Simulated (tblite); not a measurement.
## Run report: C₄H₄AlF₃O₄S, geometry relaxation

- system: C₄H₄AlF₃O₄S, SMILES O=S(=O)(C1=C[O][AlH2-][O+]=C1)C(F)(F)F
- method: GFN2-xTB geometry optimisation, gas phase (tblite 0.8.0)

It belongs to a series of runs on one base structure; here: H on C replaced by SO2CF3.

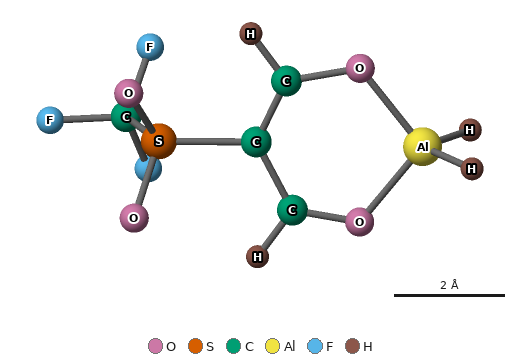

The structure as given in the input (ball-and-stick view, seen at a tilt). Sticks mark near contacts.

Input file
```
{"job": {"kind": "relax", "xc": "GFN2-xTB", "basis": "xTB"}, "charge": 0, "multiplicity": 1}
O     -1.577700    -1.826800     1.453800
S     -1.587700    -0.419000     0.907900
O     -2.119700     0.442300     2.019100
C      0.115900     0.008100     0.617600
C      0.420200     1.260900     0.771100
O      1.659900     1.823400     0.588000
Al     3.039000     0.673200     0.110100
O      2.222200    -0.986700     0.026400
C      1.004400    -1.073800     0.268600
C     -2.581200    -0.345900    -0.513400
F     -2.562000     0.933000    -1.033600
F     -3.870400    -0.739800    -0.189100
F     -2.126400    -1.283300    -1.393800
H     -0.378200     1.966000     1.043700
H      4.245200     0.672100     1.145500
H      3.522100     0.990600    -1.382200
H      0.567700    -2.082200     0.199900
```

The first line tells a small driver script what to run in tblite; the rest is the geometry in Å.

Launch command:
```bash
OMP_NUM_THREADS=1 python <driver script> task.json out
```

What the program printed
```
step      E/eV     max force
  0   -1234.08956    9.263
  1   -1235.39620    3.078
  2   -1235.65984    1.220
  3   -1235.80295    1.029
  4   -1235.88265    0.693
  5   -1235.91824    0.420
  6   -1235.94496    0.429
  7   -1235.96498    0.502
  8   -1235.97739    0.416
  9   -1235.98342    0.196
 10   -1235.98707    0.207
 11   -1235.99201    0.222
 12   -1235.99613    0.158
 13   -1235.99897    0.177
 14   -1236.00078    0.120
 15   -1236.00208    0.083
 16   -1236.00309    0.066
 17   -1236.00417    0.104
 18   -1236.00553    0.120
 19   -1236.00715    0.107
 20   -1236.00872    0.113
 21   -1236.01007    0.114
 22   -1236.01131    0.085
 23   -1236.01253    0.090
 24   -1236.01368    0.091
 25   -1236.01470    0.106
 26   -1236.01559    0.094
 27   -1236.01644    0.091
 28   -1236.01725    0.088
 29   -1236.01790    0.048
 30   -1236.01839    0.055
 31   -1236.01885    0.062
 32   -1236.01939    0.087
 33   -1236.02005    0.082
 34   -1236.02073    0.066
 35   -1236.02139    0.067
 36   -1236.02205    0.083
 37   -1236.02272    0.088
 38   -1236.02331    0.055
 39   -1236.02372    0.040
 40   -1236.02398    0.037
 41   -1236.02420    0.048
 42   -1236.02441    0.039
 43   -1236.02462    0.036
 44   -1236.02482    0.035
 45   -1236.02504    0.050
 46   -1236.02526    0.049
 47   -1236.02547    0.037
 48   -1236.02567    0.034
 49   -1236.02593    0.046
 50   -1236.02626    0.062
 51   -1236.02660    0.050
 52   -1236.02683    0.039
 53   -1236.02696    0.032
 54   -1236.02705    0.029
 55   -1236.02715    0.029
 56   -1236.02725    0.019
 57   -1236.02733    0.019
 58   -1236.02739    0.017
 59   -1236.02745    0.019
 60   -1236.02753    0.025
 61   -1236.02764    0.030
 62   -1236.02776    0.031
 63   -1236.02791    0.029
 64   -1236.02809    0.035
 65   -1236.02829    0.036
 66   -1236.02850    0.036
 67   -1236.02870    0.035
 68   -1236.02889    0.033
 69   -1236.02910    0.040
 70   -1236.02931    0.042
 71   -1236.02951    0.034
 72   -1236.02968    0.029
 73   -1236.02982    0.028
 74   -1236.02993    0.026
 75   -1236.03001    0.018
 76   -1236.03006    0.016
 77   -1236.03009    0.014
 78   -1236.03013    0.016
 79   -1236.03016    0.015
 80   -1236.03019    0.015
 81   -1236.03022    0.015
 82   -1236.03025    0.012
 83   -1236.03027    0.008
```

Trajectory as extended XYZ (Å, eV, eV/Å), 6 of the 84 frames kept, from step=0 to step=83
```
17
Properties=species:S:1:pos:R:3:forces:R:3 step=0 energy=-1234.08956
O    -1.5777   -1.8268    1.4538    0.1120   2.7600  -2.5550
S    -1.5877   -0.4190    0.9079    0.2020  -2.5610   8.9000
O    -2.1197    0.4423    2.0191    1.0680  -0.8030  -3.4740
C     0.1159    0.0081    0.6176   -0.4050  -4.0330  -1.1870
C     0.4202    1.2609    0.7711    3.6380   5.5060  -0.0640
O     1.6599    1.8234    0.5880   -2.9050  -2.6210   0.3570
Al    3.0390    0.6732    0.1101    1.5540   1.3260  -0.3430
O     2.2222   -0.9867    0.0264   -0.3040   0.8650   0.3010
C     1.0044   -1.0738    0.2686   -0.4450  -0.0740  -0.0360
C    -2.5812   -0.3459   -0.5134   -2.7410  -0.2720  -2.5410
F    -2.5620    0.9330   -1.0336   -0.2050  -2.1300   0.3690
F    -3.8704   -0.7398   -0.1891    1.9450   1.0540  -0.6820
F    -2.1264   -1.2833   -1.3938   -0.3930   1.5070   0.5310
H    -0.3782    1.9660    1.0437    0.2940  -0.0160   0.0300
H     4.2452    0.6721    1.1455   -0.6670  -0.3020  -0.0560
H     3.5221    0.9906   -1.3822   -0.5050  -0.3470   0.3300
H     0.5677   -2.0822    0.1999   -0.2410   0.1410   0.1210
17
Properties=species:S:1:pos:R:3:forces:R:3 step=17 energy=-1236.00417
O    -1.6211   -1.8800    1.4482    0.0410   0.0110   0.0140
S    -1.5943   -0.5015    1.0889    0.0030  -0.0270   0.0200
O    -2.1215    0.4859    1.9705    0.0230   0.0110  -0.0280
C     0.0580   -0.0468    0.6072   -0.0370  -0.0260   0.0190
C     0.4799    1.2753    0.7467   -0.0070  -0.0030   0.0390
O     1.6588    1.6502    0.5403   -0.0290   0.0060  -0.0330
Al    3.1665    0.7134    0.0403    0.0850   0.0270  -0.0540
O     2.1837   -0.8377    0.0486   -0.0560  -0.0270  -0.0330
C     0.9703   -1.0507    0.2744   -0.0230  -0.0080   0.0350
C    -2.6113   -0.3819   -0.5088    0.0050   0.0200  -0.0390
F    -2.5434    0.8499   -1.0052    0.0370   0.0690   0.0100
F    -3.8740   -0.6870   -0.2777   -0.0070  -0.0060  -0.0020
F    -2.1177   -1.2172   -1.4185    0.0470  -0.0300   0.0060
H    -0.2578    2.0209    1.0707   -0.0200  -0.0400   0.0130
H     4.1502    0.6715    1.2200   -0.0400   0.0120  -0.0230
H     3.4666    1.0302   -1.4339    0.0120   0.0170   0.0300
H     0.6000   -2.0824    0.2280   -0.0340  -0.0040   0.0280
17
Properties=species:S:1:pos:R:3:forces:R:3 step=33 energy=-1236.02005
O    -1.6435   -1.8843    1.5045    0.0010   0.0030  -0.0260
S    -1.6059   -0.5121    1.1240    0.0710   0.0160   0.0370
O    -2.1380    0.4920    1.9823   -0.0140   0.0140   0.0040
C     0.0413   -0.0676    0.6324    0.0260  -0.0080   0.0540
C     0.4645    1.2576    0.7510   -0.0380  -0.0150  -0.0120
O     1.6247    1.6409    0.4737   -0.0530   0.0050   0.0190
Al    3.1360    0.7092   -0.0173   -0.0080  -0.0040  -0.0170
O     2.1398   -0.8493   -0.0233   -0.0130  -0.0190   0.0060
C     0.9437   -1.0712    0.2814   -0.0010   0.0080  -0.0090
C    -2.5562   -0.3715   -0.5089   -0.0100   0.0020  -0.0040
F    -2.4395    0.8714   -0.9705    0.0040   0.0230   0.0050
F    -3.8330   -0.6619   -0.3505   -0.0270   0.0030  -0.0340
F    -2.0251   -1.1944   -1.4098    0.0230  -0.0240   0.0090
H    -0.2633    1.9887    1.1274    0.0130  -0.0060  -0.0150
H     4.0671    0.6869    1.1994    0.0220  -0.0180   0.0360
H     3.5010    1.0851   -1.4549   -0.0220  -0.0090  -0.0390
H     0.5794   -2.1075    0.2985    0.0250   0.0290  -0.0160
17
Properties=species:S:1:pos:R:3:forces:R:3 step=50 energy=-1236.02626
O    -1.6651   -1.8931    1.5299   -0.0260   0.0260  -0.0280
S    -1.6136   -0.5179    1.1617    0.0600   0.0060   0.0150
O    -2.1528    0.4843    2.0186   -0.0120  -0.0180  -0.0280
C     0.0397   -0.0814    0.6888    0.0090   0.0110  -0.0120
C     0.4420    1.2521    0.7620   -0.0010   0.0130   0.0220
O     1.5931    1.6488    0.4642   -0.0110  -0.0320  -0.0050
Al    3.1040    0.7151   -0.0434    0.0010   0.0040  -0.0170
O     2.1212   -0.8454   -0.0346   -0.0260  -0.0160  -0.0020
C     0.9339   -1.0765    0.2941   -0.0040   0.0070   0.0100
C    -2.5059   -0.3567   -0.5065   -0.0130  -0.0120   0.0100
F    -2.3537    0.8879   -0.9554    0.0250   0.0000   0.0100
F    -3.7923   -0.6364   -0.4338   -0.0260  -0.0100   0.0080
F    -1.9263   -1.1824   -1.3760    0.0180   0.0040  -0.0050
H    -0.2956    1.9850    1.1134   -0.0060  -0.0040   0.0010
H     4.0466    0.6656    1.1659    0.0260   0.0090   0.0060
H     3.4463    1.0759   -1.4939   -0.0180  -0.0040   0.0090
H     0.5715   -2.1129    0.2847    0.0040   0.0180   0.0070
17
Properties=species:S:1:pos:R:3:forces:R:3 step=66 energy=-1236.02850
O    -1.6806   -1.8993    1.5259    0.0030  -0.0150  -0.0160
S    -1.6203   -0.5228    1.1665   -0.0050   0.0060   0.0090
O    -2.1834    0.4719    2.0153   -0.0090   0.0280   0.0040
C     0.0372   -0.0810    0.7223    0.0070   0.0010  -0.0240
C     0.4412    1.2525    0.7875    0.0000  -0.0100   0.0070
O     1.5938    1.6416    0.4864   -0.0010  -0.0160   0.0070
Al    3.0931    0.7111   -0.0580   -0.0220  -0.0120   0.0010
O     2.1074   -0.8535   -0.0258    0.0250   0.0160   0.0210
C     0.9231   -1.0786    0.3168    0.0280   0.0000   0.0130
C    -2.4774   -0.3534   -0.5176   -0.0100   0.0040  -0.0160
F    -2.3074    0.8940   -0.9536    0.0030   0.0120   0.0080
F    -3.7669   -0.6265   -0.4745   -0.0020  -0.0060   0.0000
F    -1.8826   -1.1728   -1.3832    0.0040  -0.0140   0.0060
H    -0.2949    1.9907    1.1302   -0.0050  -0.0060   0.0100
H     4.0873    0.6864    1.1136   -0.0170  -0.0050  -0.0230
H     3.3664    1.0653   -1.5232    0.0090   0.0060  -0.0120
H     0.5571   -2.1134    0.3110   -0.0090   0.0110   0.0010
17
Properties=species:S:1:pos:R:3:forces:R:3 step=83 energy=-1236.03027
O    -1.7008   -1.9007    1.5122   -0.0010  -0.0030   0.0020
S    -1.6304   -0.5222    1.1616    0.0000   0.0010   0.0020
O    -2.2030    0.4722    2.0049   -0.0020   0.0060   0.0000
C     0.0344   -0.0844    0.7403    0.0030   0.0030  -0.0010
C     0.4410    1.2469    0.8202    0.0010   0.0000  -0.0010
O     1.5929    1.6371    0.5174    0.0040  -0.0070   0.0010
Al    3.0761    0.7139   -0.0829   -0.0030  -0.0020   0.0050
O     2.1124   -0.8577    0.0141    0.0000   0.0000   0.0000
C     0.9263   -1.0826    0.3495    0.0000   0.0000  -0.0040
C    -2.4585   -0.3458   -0.5365    0.0000   0.0000  -0.0050
F    -2.2780    0.9022   -0.9662   -0.0050   0.0020   0.0030
F    -3.7487   -0.6185   -0.5179    0.0020   0.0050   0.0000
F    -1.8484   -1.1655   -1.3912    0.0030  -0.0050   0.0010
H    -0.2901    1.9809    1.1823   -0.0040  -0.0030   0.0000
H     4.1201    0.6986    1.0411   -0.0010   0.0040  -0.0020
H     3.2868    1.0551   -1.5634    0.0000   0.0020   0.0000
H     0.5609   -2.1174    0.3541    0.0040  -0.0020  -0.0010
```

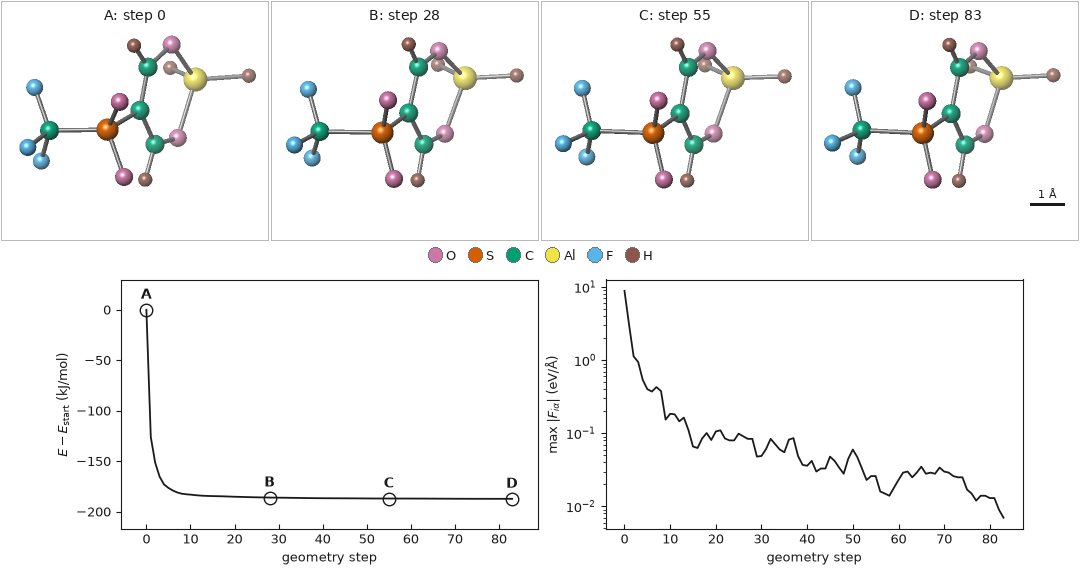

Frames of the relaxation (ball-and-stick view, seen at a tilt) above the curves, on which the letters mark them (steps are counted from 0).

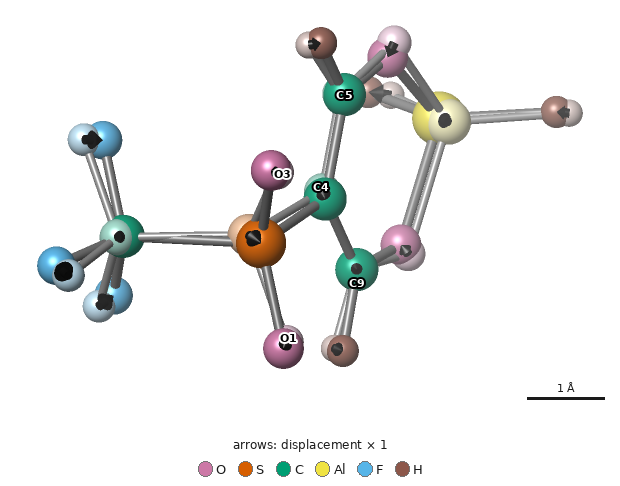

Start (faint) and end (solid) with the displacements as black arrows, at true length (ball-and-stick view, seen at a tilt). The two geometries are laid on each other by the best rigid fit. Over 83 geometry steps the energy falls by 187.3 kJ/mol. Largest force component: 8.9 eV/Å at the start, 0.007 eV/Å at the end. The largest move after the best rigid fit is that of F12, 0.37 Å. By element the largest moves are F 0.37 Å, H 0.30 Å, S 0.28 Å, O 0.21 Å, Al 0.20 Å, C 0.17 Å. Among the contacts that change: S2–C10 1.736 → 1.897 Å, C5–O6 1.374 → 1.253 Å, C4–C5 1.298 → 1.394 Å, O1–S2 1.510 → 1.424 Å. Among the angles that change: H15–Al7–H16 112.2° → 128.0°, O1–S2–O3 105.6° → 120.7°, C5–O6–Al7 116.8° → 131.4°. (Atoms are counted from 1 in the order of the input.)

Key numbers

```tsv
quantity	value
outcome	converged
total energy	−1236.0303 eV
hardware	1 CPU thread, shared host
wall time	0.84 s
peak memory	0.18 GiB
```

Hardware: one thread of Arm Neoverse V2. The machine was shared with other jobs.
